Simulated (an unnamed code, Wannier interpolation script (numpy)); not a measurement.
# Spin Hall response of honeycomb As sheet capped with H on both sides

How well does honeycomb As sheet capped with H on both sides turn a charge current into a spin current?

Calculated with the unnamed code; PBE, plane waves, spinors with spin–orbit coupling; Wannier interpolation.

## (1) The structure

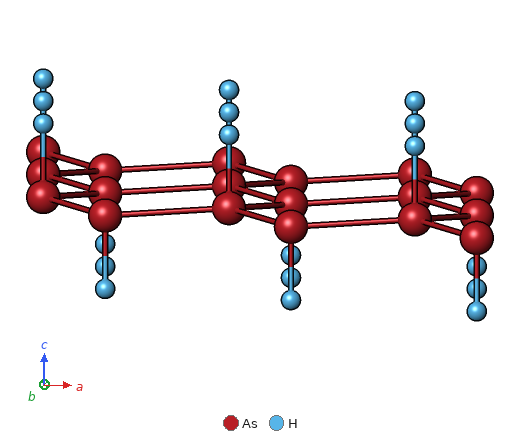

Start, viewed nearly edge on; arsenic red, hydrogen blue. 3×3×1 cells are drawn.

The cell holds 4 atoms: 2 As and 2 H. Its edges and angles: a = 4.361 Å, b = 4.361 Å, c = 16.150 Å, α = 90.0°, β = 90.0°, γ = 120.0°. own sheet built from covalent radii, 13 A of vacuum; start for a relaxation. Vacuum lies along c.

Structure file:

```cif
data_structure
_symmetry_space_group_name_H-M 'P 1'
_symmetry_Int_Tables_number 1
_cell_length_a 4.3609
_cell_length_b 4.3609
_cell_length_c 16.1500
_cell_angle_alpha 90.000
_cell_angle_beta 90.000
_cell_angle_gamma 120.000
_cell_volume 265.99
loop_
_atom_site_label
_atom_site_type_symbol
_atom_site_fract_x
_atom_site_fract_y
_atom_site_fract_z
_atom_site_occupancy
As1 As 0.33333 0.66667 0.50464 1
As2 As 0.66667 0.33333 0.49536 1
H3 H 0.33333 0.66667 0.59752 1
H4 H 0.66667 0.33333 0.40248 1
```

 

## (2) Coarse relaxation

The built sheet is only a guess, so atoms and in-plane cell are relaxed first, cheaply: no spin–orbit coupling and a coarse mesh. The height of the cell is held.

Contents of input.yaml:

```yaml
crystal:
  lattice:
    - [4.360931, 0.0, 0.0]
    - [-2.180465, 3.776677, 0.0]
    - [0.0, 0.0, 16.15]
  atoms:
    - { symbol: As, position: [0.33333333, 0.66666667, 0.50464396] }
    - { symbol: As, position: [0.66666667, 0.33333333, 0.49535604] }
    - { symbol: H, position: [0.33333333, 0.66666667, 0.59752322] }
    - { symbol: H, position: [0.66666667, 0.33333333, 0.40247678] }
kpoints:
  mp_grid: { grid: [5, 5, 1] }
scf:
  occupations: { method: fermi_dirac, width: 0.05 }
  max_iter: 100
hamiltonian:
  xc: pbe
relax:
  adjacent_minimum: "off"
  f_tol: 0.05
  max_steps: 40
  cell: { fix: [c, alpha, beta] }
```

Run with:

```
dft run input.yaml --threads 4 --pin off --max-ram 10240MiB --backend cpu --events-out ev --progress --plain --runs-dir out
```

Numbers of over 12 decimals in the logs are rounded to 6 here.

The log of the run:

```text
Engine: dft, x86_64-unknown-linux-gnu
Pseudopotentials: kind: paw
Pseudopotential: As, paw, valence charge 15, recommended cutoff 420 eV (normal), As.paw
Pseudopotential: H, paw, valence charge 1, recommended cutoff 420 eV (normal), H.paw
Functional definition: PBE
  parameter kappa = 0.804
  parameter beta = 0.066725
  exchange = pbe_x(kappa = kappa, mu = beta*pi^2/3)
[...]
cell:  # Å, volume = 300.4386 Å³
    - [4.634750, -3.068007883022835e-7, 0]
    - [-2.317375, 4.013811, 0]
    - [0, 0, 16.15]
  atoms:
    - { symbol: As, position: [0.333333, 0.666667, 0.499570] }
    - { symbol: As, position: [0.666667, 0.333333, 0.500430] }
    - { symbol: H, position: [0.333333, 0.666667, 0.594395] }
    - { symbol: H, position: [0.666667, 0.333333, 0.405605] }
[key lines of the parts left out:]
SCF converged after 6 iterations
Free energy (F): -9743.517632 eV
Fermi energy:    -1.389655 eV
P = ⅓ Tr σ = 0.0112 GPa (0.112 kbar)
```

Run time: 2.6 s. Hardware: 4 threads of Intel Xeon Platinum 8488C (Sapphire Rapids), shared host; peak memory 0.57 GiB; 8.2 s of CPU time.

Step by step:

```csv
step,energy less that of the first step (eV),largest force component (eV/Å),pressure (GPa),volume (Å³)
1,0.0000,1.0615,1.99,265.99
2,-0.2209,0.5315,0.39,292.55
3,-0.3026,0.0662,-0.02,301.14
4,-0.3030,0.0038,0.00,300.44
5*,-0.3090,0.0022,0.01,300.44
```

Relaxation steps marked * repeat the geometry before them on a plane-wave basis chosen anew for their cell, so energy and pressure can jump there.

The run keeps the 12 symmetry operations that it works with, so distortions that break them were not tested.

```csv
cell as run,before,after,change
a (Å),4.361,4.635,+6.3 %
b (Å),4.361,4.635,+6.3 %
```

The atoms that moved most (Å, along periodic axes as changes of fractional coordinates times the final cell, across vacuum about the mean position):

```csv
atom,dx,dy,dz,length
As2,0.000,0.000,0.082,0.082
As1,0.000,0.000,-0.082,0.082
H3,0.000,0.000,-0.051,0.051
H4,0.000,0.000,0.051,0.051
```

Final coordinates:

```xyz
4
Lattice="4.6347 0.0000 0.0000 -2.3174 4.0138 0.0000 0.0000 0.0000 16.1500" Properties=species:S:1:pos:R:3
As    0.0000    2.6759    8.0681
As    2.3174    1.3379    8.0819
H     0.0000    2.6759    9.5995
H     2.3174    1.3379    6.5505
```

## (3) Relaxation

A finer mesh and a tighter force limit carry the relaxation on; a new start also renews the basis for the changed cell.

Contents of input.yaml:

```yaml
crystal:
  lattice:
    - [4.6347499404, -3.068e-07, 0.0]
    - [-2.3173747045, 4.013811342, 0.0]
    - [0.0, 0.0, 16.15]
  atoms:
    - { symbol: As, position: [0.3333333333, 0.6666666667, 0.4995699858] }
    - { symbol: As, position: [0.6666666667, 0.3333333333, 0.5004300142] }
    - { symbol: H, position: [0.3333333333, 0.6666666667, 0.5943952957] }
    - { symbol: H, position: [0.6666666667, 0.3333333333, 0.4056047043] }
kpoints:
  mp_grid: { grid: [6, 6, 1] }
scf:
  occupations: { method: fermi_dirac, width: 0.05 }
  max_iter: 100
hamiltonian:
  xc: pbe
relax:
  adjacent_minimum: "off"
  f_tol: 0.01
  max_steps: 60
  cell: { fix: [c, alpha, beta] }
```

The log of the run:

```text
[...]
Crystal: 4 atoms, lattice volume = 300.439 Å³
Basis set: ecut = 420 eV, 5891 PW (Γ), exchange–correlation on 64×64×216 points (8 copies of the dense FFT grid, shifted against one another)
Bands: 20, of which v1, the nominal top of the filled ones, is band 16 counted from 1 (15 counted from 0)
Symmetry: 12 space group operations
[...]
k-points: 7 of 36
[...]
cell:  # Å, volume = 300.4386 Å³
    - [4.634750, -3.0680196630009e-7, 0.0]
    - [-2.317375, 4.013811, 0.0]
    - [0.0, 0.0, 16.15]
  atoms:
    - { symbol: As, position: [0.333333, 0.666667, 0.4995699858] }
    - { symbol: As, position: [0.666667, 0.333333, 0.5004300142] }
    - { symbol: H, position: [0.333333, 0.666667, 0.5943952957] }
    - { symbol: H, position: [0.666667, 0.333333, 0.4056047043] }
[key lines of the parts left out:]
SCF converged after 5 iterations
Free energy (F): -9743.471677 eV
Fermi energy:    -1.030274 eV
P = ⅓ Tr σ = 0.0316 GPa (0.316 kbar)
```

Run time: 1.3 s. Hardware: 4 threads; peak memory 0.59 GiB.

Little changed from the start: no atom moved by 0.005 Å and no cell edge by 0.1 %.

## (4) SCF on spinors

Without spin–orbit coupling the spin Hall conductivity of a non-magnetic crystal vanishes, so the run uses two-component states. It also sets the energy scale for the windows of the Wannier step. A path through the zone is solved too, as a test for the model.

input.yaml, the sections that differ from step 3:

```yaml
kpoints:
  mp_grid: { grid: [5, 5, 1] }
  band_path:
    path:
      - [0.0, 0.0, 0.0]
      - [0.5, 0.0, 0.0]
      - [0.3333333333, 0.3333333333, 0.0]
      - [0.0, 0.0, 0.0]
    npoints: 15
scf:
  occupations: { method: fermi_dirac, width: 0.05 }
  n_extra_bands: 10
  max_iter: 120
magnetization:
  noncollinear: true
  spin_orbit: true
output:
  write_bands: true
  eigenvalues: true
checkpoint:
  write: ck
# crystal, hamiltonian: as in step 3
# relax: removed
```

The log of the run:

```text
[...]
non-collinear run that drives no moment, with spin-orbit: no starting moment large enough to seed its density (crystal.atoms[].spin), no starting occupations that ask for one, no magnetisation constraint and no magnetic field, so the semilocal B_xc is pinned to zero
Crystal: 4 atoms, lattice volume = 300.439 Å³
Basis set: ecut = 420 eV, 5891 PW (Γ)
Bands: 42, of which v1, the nominal top of the filled ones, is band 32 counted from 1 (31 counted from 0)
Symmetry: 12 space group operations + 12 with time reversal
[...]
k-points: 5 of 25
Projection manifold: j_resolved (fully-relativistic pseudo-atomic orbitals)
[...]
SCF iter   1: F=—  HF=-9744.245065 eV  |F-HF|=—  |Δ(HF+E_count)|=         —  Δρ=2.35e-2  dr2=1.41e0  dr2_m=0.00e0 (ungated)  ethr=3.10e-3  |M|=0.00e0 ∫|m|=0.00e0 μB  |m|>n=0.0e0 m-floor=0.0e0 τ_xc=0.0e0  β_m=0.30  ⟨swp⟩=10.6  Hψ=569  notcnv=0
[...]
spin=Noncollinear: Resta preconditioning applied to the charge; magnetization (m_x, m_y, m_z) channels mix plain (no charge-response kernel on spin).
SCF iter   2: F=—  HF=-9743.972939 eV  |F-HF|=—  |Δ(HF+E_count)|=   2.72e-1  Δρ=1.53e-2  dr2=6.06e-1  dr2_m=0.00e0 (ungated)  ethr=3.10e-3  |M|=0.00e0 ∫|m|=0.00e0 μB  |m|>n=0.0e0 m-floor=0.0e0 τ_xc=0.0e0  β_m=0.58  ⟨swp⟩=2.4  Hψ=140  notcnv=0  defer=8
[...]
SCF iter   7: F=-9743.771959 eV  HF=-9743.771959 eV  |F-HF|=9.78e-8  |Δ(HF+E_count)|=   2.92e-7  Δρ=2.70e-6  dr2=3.37e-8  dr2_m=0.00e0 (ungated)  ethr=3.13e-10  |M|=0.00e0 ∫|m|=0.00e0 μB  |m|>n=0.0e0 m-floor=0.0e0 τ_xc=0.0e0  ⟨swp⟩=14.2  Hψ=488  notcnv=0
SCF 1 converged in 7 iterations: F = -9743.771959 eV  dr2 = 3.37e-8
[...]
NSCF: frozen V_eff on 46 k-points
SCF converged after 7 iterations
Magnetization: |M| = 0.0000 μB,  M = (+0.0000, +0.0000, +0.0000) μB
Absolute magnetization: 0.0000 μB (∫|m|)
  site 0: m = (+0.0000, +0.0000, +0.0000) μB, |m| = 0.0000 μB  (R = 0.63 Å)
  site 1: m = (+0.0000, +0.0000, +0.0000) μB, |m| = 0.0000 μB  (R = 0.63 Å)
  site 2: m = (+0.0000, +0.0000, +0.0000) μB, |m| = 0.0000 μB  (R = 0.63 Å)
  site 3: m = (+0.0000, +0.0000, +0.0000) μB, |m| = 0.0000 μB  (R = 0.63 Å)
Free energy (F): -9743.771959 eV
[...]
Internal energy: -9743.771959 eV  (E = F + TS)
E sigma→0 (E₀):  -9743.771959 eV
Entropy (-TS):   -0.000000 eV (-0.000 meV/atom)
Fermi energy:    -1.405755 eV
[...]
--- Band table (eV; the first three rows and the last of 5) ---
  k-point 0: bands = [... 28 lower, -4.7739, -4.7739, -4.7158, -4.7158, -0.6139, -0.6139, -0.4447, -0.4447, ... 6 higher]
  k-point 1: bands = [... 28 lower, -5.0266, -5.0266, -4.0264, -4.0264, -0.4776, -0.4776, 0.3729, 0.3729, ... 6 higher]
  k-point 2: bands = [... 28 lower, -5.4813, -5.4813, -3.5581, -3.5581, 0.7845, 0.7845, 1.2958, 1.2958, ... 6 higher]
  k-point 4: bands = [... 28 lower, -5.8051, -5.8051, -2.2641, -2.2641, 0.0332, 0.0332, 1.7240, 1.7240, ... 6 higher]
```

It took 12 s on 4 threads; peak memory 1.2 GiB.

Reading the cycles: dr2 is the Hartree energy of the density residual (eV), the measure of convergence; HF is the Harris–Foulkes estimate of the energy, which meets the free energy F at convergence.

This step gave:

```yaml
fermi_energy: -1.406 eV
gap_the_smaller_of_mesh_and_path: 0.196 eV
```

The run, held to time reversal, converged; its Fermi energy lies at -1.41 eV on this program's zero.

## (5) Topological invariants

The run restarts from the converged density, follows the filled states over planes of the zone, and reads parities where the symmetry of the state allows it.

input.yaml, the sections that differ from step 4:

```yaml
kpoints:
  mp_grid: { grid: [5, 5, 1] }
checkpoint:
  read: ck
output:
  topological_invariants: true
# crystal, scf, hamiltonian, magnetization: as in step 4
```

The log of the run:

```text
[...]
Crystal: 4 atoms, lattice volume = 300.439 Å³
Basis set: ecut = 420 eV, 5891 PW (Γ)
Bands: 42, of which v1, the nominal top of the filled ones, is band 32 counted from 1 (31 counted from 0)
[... 1 set-up line left out ...]
[...]
k-points: 5 of 25
[...]
--- Topological invariants of the lowest 32 bands, as many as the electrons (of this functional, at the state reached) ---
  two sampled axes: the sheet's index is ν = 1
  bands 32 and 33 are separated throughout the plane, as estimated from the states at the SCF's k-points
  smallest direct gap kept (no minimum is searched for): 0.2059 eV, known to 1.4e-3 eV, at k = (0.3354, 0.3354, 0.0000) in reciprocal vectors
  plane       ν
  k3 = 0      1
[key lines of the parts left out:]
Converged-ψ floor refinement (derivative, response, wavefunction or occupation consumer): ⟨swp⟩=5.8  Hψ=862  notcnv=0
SCF converged after 2 iterations
Magnetization: |M| = 0.0000 μB,  M = (+0.0000, +0.0000, +0.0000) μB
Free energy (F): -9743.771959 eV
Fermi energy:    -1.405646 eV
```

The job ended after 9.9 s (4 threads; peak memory 1.2 GiB; 36 s of CPU time).

Planes of the zone:

```csv
normal,place,result
b3,centre,ν = 1
```

Odd-parity filled bands at the time-reversal-invariant points:

```csv
k,odd bands
"(0.0, 0.0, 0.0)",14
"(0.0, 0.5, 0.0)",16
"(0.5, 0.0, 0.0)",16
"(0.5, 0.5, 0.0)",16
```

The Z₂ index is 1: the filled bands are those of a quantum spin Hall system, with protected edge states across the direct gap.

## (6) The Wannier set

The dense sums are done on a tight-binding model made from this coarse mesh. The frozen window covers the Fermi energy, where the model has to be best; the outer window reaches high to give the trial orbitals states to project on.

Trial orbitals: As 4s, As 4p and H 1s (20 spinor functions). The windows are counted from -1.03 eV, midway between the highest filled and the lowest empty state of the run before: outer to 10.0 eV above it, frozen to 2.5 eV.

Changes to input.yaml since step 5:

```diff
@@ -24,2 +24,9 @@
 output:
-  topological_invariants: true
+  wannier:
+    kmesh: [4, 4, 1]
+    projections:
+      - { species: As, l: s, shell: 4 }
+      - { species: As, l: p, shell: 4 }
+      - { species: H, l: s, shell: 1 }
+    seedname: w
+    disentanglement: { window: [-15.08, 8.97], frozen_window: [-15.08, 1.49] }
```

The log of the run:

```text
[...]
Crystal: 4 atoms, lattice volume = 300.439 Å³
Basis set: ecut = 420 eV, 5891 PW (Γ)
Bands: 42, of which v1, the nominal top of the filled ones, is band 32 counted from 1 (31 counted from 0)
[... 1 set-up line left out ...]
[...]
k-points: 5 of 25
Projection manifold: j_resolved (fully-relativistic pseudo-atomic orbitals)
[...]
SCF iter   2: F=-9743.771959 eV  HF=-9743.771959 eV  |F-HF|=1.42e-8  |Δ(HF+E_count)|=   7.61e-9  Δρ=1.18e-6  dr2=6.52e-9  dr2_m=0.00e0 (ungated)  ethr=1.07e-10  |M|=0.00e0 ∫|m|=0.00e0 μB  |m|>n=0.0e0 m-floor=0.0e0 τ_xc=0.0e0  ⟨swp⟩=8.2  Hψ=381  notcnv=0
SCF 1 converged in 2 iterations: F = -9743.771959 eV  dr2 = 6.52e-9
[...]
WARN: eigensolver did not converge in 6 slots of this pass, the one above among them; of largest residual over every band (k=2): 2 band(s) unlocked (lowest unlocked band 40, counted from 0; max residual 3.22e-4 eV among the unlocked bands, 3.22e-4 eV over every band); of lowest unlocked band (k=4): band 38
the Wannier pass solved 7 of the 16 points of its mesh, and has the states at the others by symmetry: states obtained by the crystal's operations at points that were solved too leave a residual of 1.71e-13 eV (read by the count's bands and the next), within 1.11e-5 eV
[...]
SCF converged after 2 iterations
Magnetization: |M| = 0.0000 μB,  M = (+0.0000, +0.0000, +0.0000) μB
Absolute magnetization: 0.0000 μB (∫|m|)
  site 0: m = (+0.0000, +0.0000, +0.0000) μB, |m| = 0.0000 μB  (R = 0.63 Å)
  site 1: m = (+0.0000, +0.0000, +0.0000) μB, |m| = 0.0000 μB  (R = 0.63 Å)
  site 2: m = (+0.0000, +0.0000, +0.0000) μB, |m| = 0.0000 μB  (R = 0.63 Å)
  site 3: m = (+0.0000, +0.0000, +0.0000) μB, |m| = 0.0000 μB  (R = 0.63 Å)
Free energy (F): -9743.771959 eV
[...]
Internal energy: -9743.771959 eV  (E = F + TS)
E sigma→0 (E₀):  -9743.771959 eV
Entropy (-TS):   -0.000000 eV (-0.000 meV/atom)
Fermi energy:    -1.405646 eV
[...]
--- Band table (eV; the first three rows and the last of 5) ---
  k-point 0: bands = [... 28 lower, -4.7738, -4.7738, -4.7156, -4.7156, -0.6138, -0.6138, -0.4446, -0.4446, ... 6 higher]
  k-point 1: bands = [... 28 lower, -5.0265, -5.0265, -4.0263, -4.0263, -0.4775, -0.4775, 0.3730, 0.3730, ... 6 higher]
  k-point 2: bands = [... 28 lower, -5.4813, -5.4813, -3.5580, -3.5580, 0.7846, 0.7846, 1.2958, 1.2958, ... 6 higher]
  k-point 4: bands = [... 28 lower, -5.8050, -5.8050, -2.2640, -2.2640, 0.0333, 0.0333, 1.7240, 1.7240, ... 6 higher]
```

Elapsed: 18 s, on 4 threads; peak memory 1.3 GiB; 67 s of CPU time.

The run warns that some states missed the solver's threshold; the test on the path below shows whether that reached the model.

The run wrote the overlaps, projections and energies for the next step.

## (7) Interpolation on dense meshes

Now the model is summed over the zone. Several meshes show the convergence; the finer ones use the symmetry of the state to skip equivalent points.

A script picks the subspace from the projections, lowers the spread by a short descent, and takes spin and orbital operators from the orthonormalised projections. Pairs of states closer than 0.02 eV are damped in the spin and orbital sums (the key broadening serves the optics alone). Meshes are rounded to multiples of the Wannier mesh, and the results are averaged over the point group, which imposes its zeros and equalities. The tops of the windows are set anew from the energies on the Wannier mesh. The cell holds 16.1 Å along the normal, vacuum included. Logs give S/cm of that cell; tables and results give the sheet's conductance, and components with a current or field along the normal have no meaning.

Contents of berry.in:

```
seed = w
model = projections
fermi_energy = -1.03048
temperature = 100
threads = 4
meshes = 40 40 1  88 88 1  132 132 1
reduce_mesh = true
outer_window = -15.08 8.96
frozen_window = -15.08 1.74
subspace_iterations = 15
spread_steps = 150
start = atomic
broadening = 0.1
bands_file = bands.tsv
path = 0 0 0  0.5 0 0  0.33333333 0.33333333 0  0 0 0
check_window = 1.6
```

Run with:

```
python berry.py berry.in
```

The log of the run:

```text
Wannier interpolation of Berry-phase quantities

 bands 74, functions 20, k-points 16 (4 4 1), neighbours 8
 states in the outer window: 42 to 52; frozen: 16 to 18
 subspace: Omega_I = 32.3558 A^2 after 15 iterations; least singular value of the projections 4.48e-01; spread descent 45 steps; share on the trial orbitals 0.9697
 total spread 38.1511 A^2
   n      centre (A)                     spread (A^2)
   1    0.0000    3.1344    8.2685     1.7969
   2    0.0000    3.1344    8.2685     1.7969
   3    2.3174    0.8794    7.8815     1.7969
   4    2.3174    0.8794    7.8815     1.7969
   5    0.0000    2.7092    7.2656     2.3334
   6    0.0000    2.7092    7.2656     2.3334
[...]
sums are averaged over 24 operations of the point group (12 with time reversal)

 bands on the path within 1.6 eV of the Fermi level: miss against the run's own, r.m.s. 60.0 meV, largest 125 meV (250 levels)
 model ready after 1 s

 anomalous Hall conductivity at the Fermi level (S/cm)
   mesh            T = 0: yz          zx          xy    |  T: yz          zx          xy       seconds   points summed
   40   40    1          0.0         0.0         0.0  |         0.0         0.0         0.0       0.3      1600
   88   88    1          0.0         0.0         0.0  |         0.0         0.0         0.0       0.2       832
  132  132    1          0.0         0.0         0.0  |         0.0         0.0         0.0       0.3      1728
 mesh 40 40 1: spin Hall z:xy x:yz y:zx     227.4      -0.5       0.2; orbital     172.2      18.1       0.8; Nernst   0.000   0.000   0.000
 mesh 88 88 1: spin Hall z:xy x:yz y:zx     230.0      -0.5       0.2; orbital     175.7      18.1       0.9; Nernst   0.000   0.000   0.000
 mesh 132 132 1: spin Hall z:xy x:yz y:zx     229.8      -0.5       0.2; orbital     175.7      18.1       0.9; Nernst   0.000   0.000   0.000
 largest part removed by the averaging on the shifted mesh 40 40 1 (noise of model and mesh): ahc 3, shc 0, ohc 5

 at the Fermi level, T = 100 K: states below 12.000, density of states 0.028 /eV a cell
[...]
plasma energies xx yy zz (eV):    0.233    0.233    0.000
[...]
spin Hall conductivity ((hbar/e) S/cm); rows current, columns field
   x        -0.8        0.0        0.0
             0.0        0.8       -0.5
             0.0       -0.2        0.0
   y         0.0        0.8        0.5
             0.8        0.0        0.0
             0.2        0.0        0.0
   z         0.0      229.8        0.0
          -229.8        0.0        0.0
             0.0        0.0        0.0
 orbital (atom-centred) Hall conductivity ((hbar/e) S/cm); rows current, columns field
   x       -80.6        0.0        0.0
             0.0       80.6       18.1
             0.0       -0.9        0.0
   y         0.0       80.6      -18.1
            80.6        0.0        0.0
             0.9        0.0        0.0
   z         0.0      175.7        0.0
          -175.7        0.0        0.0
             0.0        0.0        0.0
[...]
done after 2 s
```

Elapsed: 1.9 s, on 4 threads; peak memory 0.11 GiB; 4 s of CPU time.

The model misses the run's bands near the Fermi energy by more than 50 meV r.m.s. or 400 meV, so its sums are not taken as properties.

This step gave:

```yaml
least_singular_value_of_the_projections: 0.4477
miss_along_the_path_near_the_fermi_energy_r_m_s: 0.06000 eV
miss_along_the_path_near_the_fermi_energy_largest: 0.1247 eV
```

## (8) Outcome

| Item | Value |
| --- | --- |
| Hall conductivities | none obtained |

In words: No Hall value is taken from this chain: the model missed its limits, as told above.

[Logs and program files are shortened in this print: banners, set-up blocks, solver, clock and traceback lines can be left out without a mark of their own.]

[Logs are printed without paths, hosts, clocks, repeated set-up lines and the standing remarks that a program may print on its own settings, such as how far it seeks lower states.]

[Hosts, paths, dates, database ids (printed as entryN), source tags and the programs' standing remarks are cut or masked in the printed files.]

[Where a cell is said to come from a database of computed structures, the database is the Materials Project.]

[Lattice constants of own cells that a recipe calls measured were typed without a cited source.]
